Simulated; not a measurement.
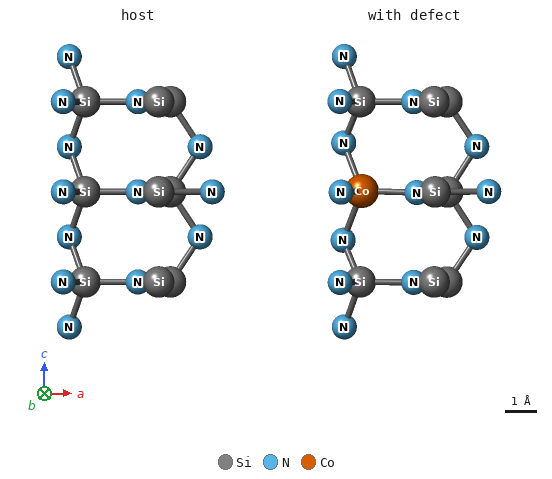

Left: perfect Si$_{3}$N$_{4}$. Right: the same region with one point defect, after relaxing the atoms in a supercell of 42 sites. A ball-and-stick model of the atoms within 4.6 Å of one point, in a slice 4.2 Å thick across the line of sight, seen along the b axis.

All numbers below come from an electronic-structure code, DFT, PBEsol, PAW, plane waves. Settings: plane-wave cutoff 420 eV; k-point mesh 1 × 1 × 1; mesh shifted by (0.25, 0.25, 0.25); no spin polarisation. Fermi-Dirac smearing of 0.01 eV. A uniform background neutralises the charged cell. The axes drawn are those of the host's conventional cell.

> What kind of defect was made?

A silicon atom is replaced by cobalt.

The charge state of the cell is −1.

> What does the relaxation do around it?

In the host the Si atom has 4 N at 1.73 to 1.74 Å; the Co atom ends with 4 N at 1.80 to 1.87 Å. Of the host's atoms, a nitrogen atom moves furthest from its site, by 0.15 Å. The Co atom itself moves 0.07 Å from where it was put.

Limits of the set-up: the periodic images lie only 7.6 Å apart, so the values are limited by the cell's size; an element that often carries a moment was run without spin polarisation; the cell is charged, on a uniform background, and energies carry no finite-size correction.

Cost: the PBEsol relaxation behind this (42 atoms in its input) took 22 s on 7 threads of Arm Neoverse V2. Launch command: `dft run in.yaml --threads 7 --pin off --max-ram 13300MiB --runs-dir r --events-out ev --progress --plain`. The machine was shared with other jobs. The program was a development build.
